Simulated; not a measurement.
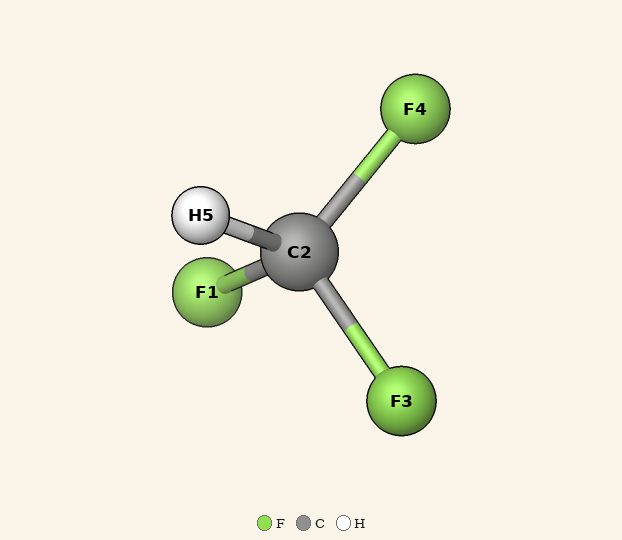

The atoms are numbered. The geometry was computed by an optimisation with PBE0-D4/def2-TZVP. No frequency run is at hand to confirm it as a minimum.

What is the geometry at C2?

C2 has 4 neighbours (F1 at 1.33, F3 at 1.33, F4 at 1.33, H5 at 1.09 Å); the arrangement is tetrahedral.

Timing: the PBE0-D4/def2-TZVP relaxation behind this (5 atoms in its input) took 16 s on one NVIDIA H100 GPU, with 2 threads (processor not recorded). The GPU was shared with other jobs. The program was a development build.
